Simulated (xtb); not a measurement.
C₂H₆GeS: energy and gradient calculation

- system: C₂H₆GeS, SMILES C=[CH][GeH2][SH]
- method: GFN1-xTB (xtb 6.7.1)

The geometry comes from this level: GFN2-xTB.

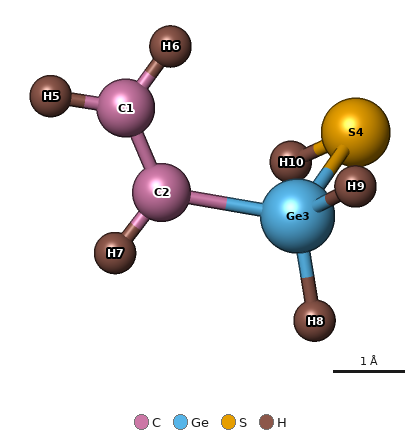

Fig. 1: The input geometry (ball-and-stick view, seen at a tilt; atoms are numbered from 1 in the order of the input). Sticks mark near contacts. Bond lengths as drawn: C–C 1.32 Å, C–Ge 1.96 Å, C–H 1.08 Å, Ge–H 1.50 to 1.52 Å, Ge–S 2.21 Å and H–S 1.33 Å.

Input file (in.coord)
```
$coord angs
    -0.9335600     1.4876000    -0.1007200  C
    -0.8976000     0.1945700    -0.3754000  C
     0.3187000    -1.0661500     0.5105700  Ge
     2.4321400    -0.5086300     0.1783400  S
    -1.6109500     2.1688500    -0.5936400  H
    -0.2834600     1.9231200     0.6432500  H
    -1.5593700    -0.2167700    -1.1266300  H
     0.0675000    -2.4694500    -0.0030000  H
     0.1627400    -1.0815500     2.0069200  H
     2.3038600    -0.4315900    -1.1396600  H
$end
```

Launch command:
```bash
xtb in.coord --gfn 1 --json --grad > xtb.out
```

What the program printed
```
* xtb version 6.7.1
   ID    Z sym.   atoms
    1    6 C      1, 2
    2   32 Ge     3
    3   16 S      4
    4    1 H      5-10

           -------------------------------------------------
          |                Calculation Setup                |
           -------------------------------------------------

          program call               : xtb in.coord --gfn 1 --json --grad
          coordinate file            : in.coord
          omp threads                :                     1

           -------------------------------------------------
          |                 G F N 1 - x T B                 |
           -------------------------------------------------

      * Hamiltonian:
        H0-scaling (s, p, d)           1.850000    2.250000    2.000000
        zeta-weighting                 0.000000
      * Dispersion:
        s8                             2.400000
        a1                             0.630000
        a2                             5.000000
        s9                             0.000000
      * Repulsion:
        kExp                           1.500000
        rExp                           1.000000
      * Coulomb:
        alpha                          2.000000
        third order                    atomic
        anisotropic                    false
      * Halogen bond correction:
        rad-scale                      1.300000
        damping                        0.440000

          ...................................................
          :                      SETUP                      :
          :.................................................:
          :  # basis functions                  40          :
          :  # atomic orbitals                  38          :
          :  # shells                           22          :
          :  # electrons                        24          :
          :  # halogen bonds                     0          :
          :  max. iterations                   250          :
          :  Hamiltonian                  GFN1-xTB          :
          :  restarted?                      false          :
          :  GBSA solvation                  false          :
          :  PC potential                    false          :
          :  electronic temp.          300.0000000     K    :
          :  accuracy                    1.0000000          :
          :  -> integral cutoff          0.2500000E+02      :
          :  -> integral neglect         0.1000000E-07      :
          :  -> SCF convergence          0.1000000E-05 Eh   :
          :  -> wf. convergence          0.2000000E-04 e    :
          :  Broyden damping             0.4000000          :
          :  net charge                          0          :
          :  unpaired electrons                  0          :
          ...................................................

 iter      E             dE          RMSdq      gap      omega  full diag
   1    -12.9286774 -0.129287E+02  0.668E+00    4.34       0.0  T
   2    -12.9575913 -0.289139E-01  0.390E+00    4.49       1.0  T
   3    -12.9136411  0.439502E-01  0.157E+00    4.40       1.0  T
   4    -12.9617482 -0.481071E-01  0.418E-01    4.35       1.0  T
   5    -12.9640622 -0.231405E-02  0.492E-02    4.46       1.0  T
   6    -12.9640685 -0.630363E-05  0.236E-02    4.44       1.3  T
   7    -12.9640720 -0.345958E-05  0.348E-03    4.44       9.1  T
   8    -12.9640720 -0.278940E-07  0.141E-03    4.44      22.5  T
   9    -12.9640720 -0.729277E-08  0.671E-04    4.44      47.1  T
  10    -12.9640720 -0.129621E-08  0.215E-04    4.44     147.0  T
  11    -12.9640720 -0.120794E-09  0.260E-05    4.44    1216.8  T
  12    -12.9640720 -0.140332E-12  0.139E-05    4.44    2283.0  T

   *** convergence criteria satisfied after 12 iterations ***

         #    Occupation            Energy/Eh            Energy/eV
      -------------------------------------------------------------
         1        2.0000           -0.8647484             -23.5310
       ...           ...                  ...                  ...
         6        2.0000           -0.5375249             -14.6268
         7        2.0000           -0.5097747             -13.8717
         8        2.0000           -0.4713748             -12.8268
         9        2.0000           -0.4683155             -12.7435
        10        2.0000           -0.4493040             -12.2262
        11        2.0000           -0.4472591             -12.1705
        12        2.0000           -0.4276779             -11.6377 (HOMO)
        13                         -0.2644188              -7.1952 (LUMO)
        14                         -0.1889711              -5.1422
        15                         -0.1801987              -4.9035
        16                         -0.1611258              -4.3845
        17                         -0.1528750              -4.1599
       ...                                ...                  ...
        38                          0.6533679              17.7790
      -------------------------------------------------------------
                  HL-Gap            0.1632590 Eh            4.4425 eV
             Fermi-level           -0.3460483 Eh           -9.4165 eV

 SCC (total)                   0 d,  0 h,  0 min,  0.007 sec
 SCC setup                      ...        0 min,  0.000 sec (  0.824%)
 Dispersion                     ...        0 min,  0.000 sec (  0.366%)
 classical contributions        ...        0 min,  0.000 sec (  0.172%)
 integral evaluation            ...        0 min,  0.002 sec ( 24.761%)
 iterations                     ...        0 min,  0.002 sec ( 30.054%)
 molecular gradient             ...        0 min,  0.003 sec ( 42.407%)
 printout                       ...        0 min,  0.000 sec (  1.343%)

         :::::::::::::::::::::::::::::::::::::::::::::::::::::
         ::                     SUMMARY                     ::
         :::::::::::::::::::::::::::::::::::::::::::::::::::::
         :: total energy             -12.826470401412 Eh    ::
         :: gradient norm              0.024018023831 Eh/a0 ::
         :: HOMO-LUMO gap              4.442504102926 eV    ::
         ::.................................................::
         :: SCC energy               -12.964072022876 Eh    ::
         :: -> electrostatic           0.014911003004 Eh    ::
         :: repulsion energy           0.141240318782 Eh    ::
         :: dispersion energy         -0.003638697317 Eh    ::
         :: halogen bond corr.         0.000000000000 Eh    ::
         :: add. restraining           0.000000000000 Eh    ::
         :: total charge              -0.000000000000 e     ::
         :::::::::::::::::::::::::::::::::::::::::::::::::::::

           -------------------------------------------------
          |                Property Printout                |
           -------------------------------------------------

    * Orbital Energies and Occupations

         #    Occupation            Energy/Eh            Energy/eV
      -------------------------------------------------------------
         1        2.0000           -0.8647484             -23.5310
         2        2.0000           -0.6468871             -17.6027
         3        2.0000           -0.6246886             -16.9986
         4        2.0000           -0.5883789             -16.0106
         5        2.0000           -0.5492612             -14.9462
         6        2.0000           -0.5375249             -14.6268
         7        2.0000           -0.5097747             -13.8717
         8        2.0000           -0.4713748             -12.8268
         9        2.0000           -0.4683155             -12.7435
        10        2.0000           -0.4493040             -12.2262
        11        2.0000           -0.4472591             -12.1705
        12        2.0000           -0.4276779             -11.6377 (HOMO)
        13                         -0.2644188              -7.1952 (LUMO)
        14                         -0.1889711              -5.1422
        15                         -0.1801987              -4.9035
        16                         -0.1611258              -4.3845
        17                         -0.1528750              -4.1599
        18                         -0.1323385              -3.6011
        19                         -0.1174724              -3.1966
        20                         -0.1043975              -2.8408
        21                         -0.0876669              -2.3855
        22                         -0.0778801              -2.1192
        23                         -0.0657178              -1.7883
       ...                                ...                  ...
        38                          0.6533679              17.7790
      -------------------------------------------------------------
                  HL-Gap            0.1632590 Eh            4.4425 eV
             Fermi-level           -0.3460483 Eh           -9.4165 eV

  Mulliken/CM5 charges         n(s)   n(p)   n(d)
     1C    -0.03562 -0.13680   1.055  2.981  0.000
     2C    -0.09647 -0.14330   1.115  2.981  0.000
     3Ge    0.15159  0.00584   1.360  2.013  0.476
     4S    -0.16264 -0.23354   1.930  4.245 -0.012
     5H     0.03235  0.08534   0.968  0.000  0.000
     6H     0.03194  0.08648   0.968  0.000  0.000
     7H     0.03648  0.09321   0.964  0.000  0.000
     8H    -0.05920  0.00434   1.059  0.000  0.000
     9H    -0.04949  0.01602   1.049  0.000  0.000
    10H     0.15105  0.22242   0.849  0.000  0.000

Wiberg/Mayer (AO) data.
largest (>0.10) Wiberg bond orders for each atom

 ---------------------------------------------------------------------------
     #   Z sym  total        # sym  WBO       # sym  WBO       # sym  WBO
 ---------------------------------------------------------------------------
     1   6 C    3.996 --     2 C    1.943     5 H    0.974     6 H    0.973
     2   6 C    3.971 --     1 C    1.943     3 Ge   0.970     7 H    0.961
     3  32 Ge   4.277 --     4 S    1.307     2 C    0.970     9 H    0.915
                             8 H    0.913
     4  16 S    2.339 --     3 Ge   1.307    10 H    0.928
     5   1 H    1.008 --     1 C    0.974
     6   1 H    1.006 --     1 C    0.973
     7   1 H    1.005 --     2 C    0.961
     8   1 H    0.998 --     3 Ge   0.913
     9   1 H    0.998 --     3 Ge   0.915
    10   1 H    0.983 --     4 S    0.928
 ---------------------------------------------------------------------------

Topologies differ in total number of bonds
Writing topology from bond orders to xtbtopo.mol

 dipole moment from electron density (au)
     X       Y       Z
  -0.3904   0.2823  -0.6006  total (Debye):    1.957

           -------------------------------------------------
          | TOTAL ENERGY              -12.826470401412 Eh   |
          | GRADIENT NORM               0.024018023831 Eh/α |
          | HOMO-LUMO GAP               4.442504102926 eV   |
           -------------------------------------------------

------------------------------------------------------------------------
------------------------------------------------------------------------
 total:
 *  cpu-time:     0 d,  0 h,  0 min,  0.012 sec
 * ratio c/w:     0.999 speedup
 SCF:
 *  cpu-time:     0 d,  0 h,  0 min,  0.007 sec
 * ratio c/w:     0.998 speedup
```

Standard error
```
normal termination of xtb
```

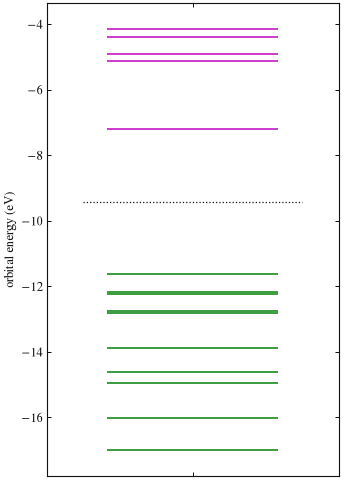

Fig. 2: Orbital energies near the frontier; the dotted line parts filled from empty levels, and levels within 0.02 eV of each other stand side by side. Highest filled −11.64 eV, lowest empty −7.20 eV, 4.44 eV apart.

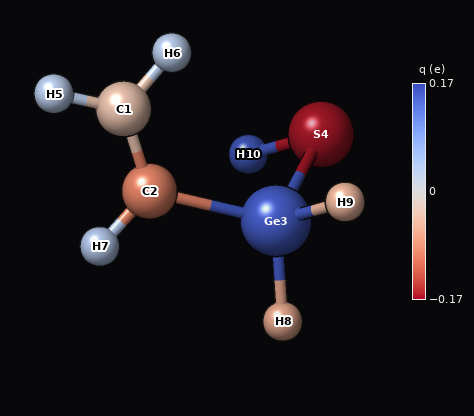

Fig. 3: Mulliken charges, as the colour of each atom (ball-and-stick view, seen at a tilt; atoms are numbered from 1 in the order of the input). By element: C −0.10 to −0.04, Ge +0.15, S −0.16 and H −0.06 to +0.15 e.

Results in brief

```tsv
quantity	value
outcome	converged
electrons treated	24
total energy	−12.826470 hartree
dispersion energy	−0.003639 hartree
basis functions	40
largest force	0.720 eV/Å
HOMO	−11.64 eV
LUMO	−7.20 eV
dipole moment	1.96 D
hardware	1 thread of Intel Xeon (Granite Rapids), 96 GiB of memory available, shared host
peak memory	0.068 GiB
```
